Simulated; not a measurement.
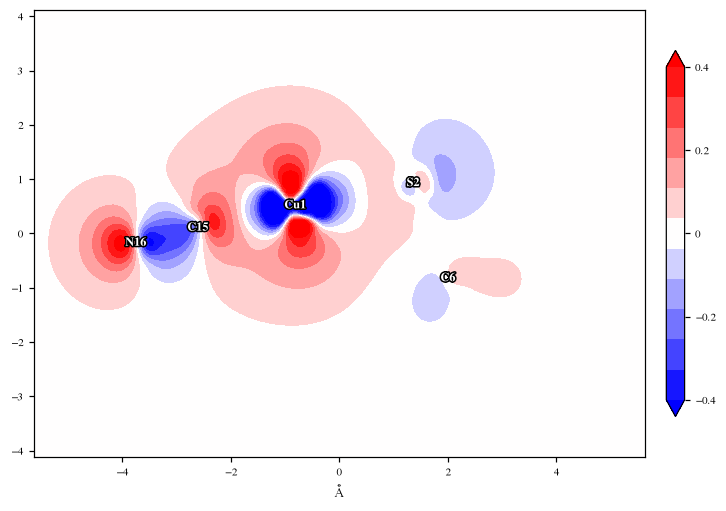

The picture shows: C$_{5}$H$_{8}$CuNS. The HOMO on the plane of atoms Cu1, S2 and C6 (values in Å⁻³ᐟ²; the overall sign is arbitrary).

Geometry: PBE-D4/def2-SVP.

The calculation used RKS PBE0-D4/def2-TZVP.

```yaml
atoms:
  - { symbol: Cu, position_ang: [1.0258, -1.0793, -1.8153] }
  - { symbol: S, position_ang: [1.0531, -1.1166, 0.4013] }
  - { symbol: C, position_ang: [-0.7938, -1.1513, 0.7333] }
  - { symbol: C, position_ang: [-1.1748, 0.2604, 1.1994] }
  - { symbol: C, position_ang: [-0.2295, 1.2539, 0.5130] }
  - { symbol: C, position_ang: [1.1808, 0.7111, 0.7271] }
  - { symbol: H, position_ang: [-0.9851, -1.9336, 1.4927] }
  - { symbol: H, position_ang: [-1.2936, -1.4395, -0.2109] }
  - { symbol: H, position_ang: [-2.2399, 0.4684, 0.9702] }
  - { symbol: H, position_ang: [-1.0554, 0.3357, 2.3014] }
  - { symbol: H, position_ang: [-0.4452, 1.3056, -0.5765] }
  - { symbol: H, position_ang: [-0.3288, 2.2788, 0.9265] }
  - { symbol: H, position_ang: [1.9430, 1.1285, 0.0425] }
  - { symbol: H, position_ang: [1.5259, 0.8366, 1.7737] }
  - { symbol: C, position_ang: [0.9438, -0.9714, -3.6523] }
  - { symbol: N, position_ang: [0.8736, -0.8874, -4.8261] }
```

Where does this orbital lie, and at what energy?

Answer. Its weight (Hirshfeld) is mainly on Cu1 (about 70 %), C15 (about 10 %) and N16 (about 10 %). Its energy is −7.23 eV.

Timing: the PBE0-D4/def2-TZVP single point behind this (16 atoms in its input) took 8.5 s of wall time on 4 threads of Arm Neoverse V2. Launch command: `dft run in.yaml --threads 4 --pin off --events-out ev --progress --plain --max-ram 4787MiB`. The host was shared with other jobs. The program was a development build.
